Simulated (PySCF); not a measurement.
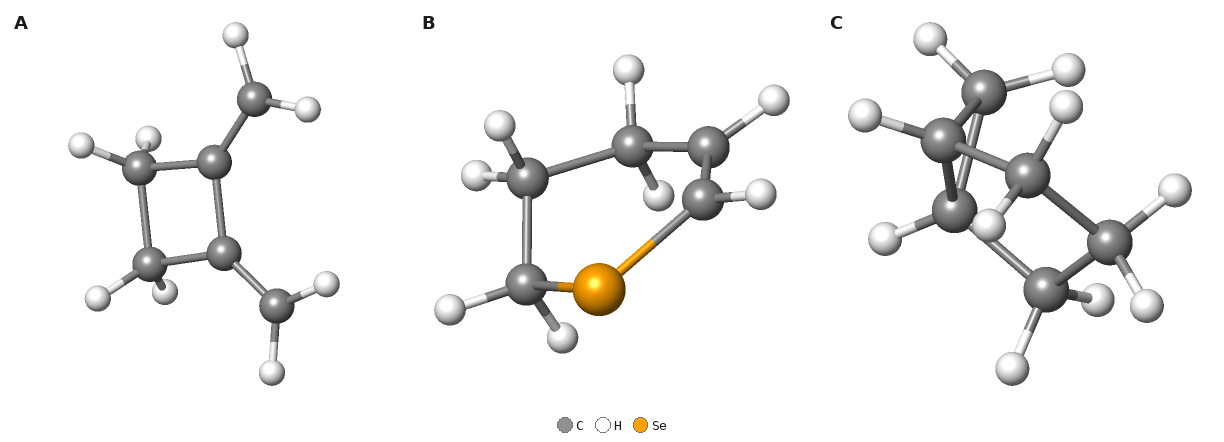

Simulated data, not a measurement (program: PySCF).

### Which panel belongs to which SMILES?
(1) C=C1CCC1=C
(2) C1=C[Se]CCC1
(3) C1C[C@@H]2C[C@@H]2C1

A is (1), B is (2), C is (3).

Timing: 3 timed runs behind this (inputs of 14 to 16 atoms) needed 25 to 61 s of wall time each, on one thread (processor not recorded).
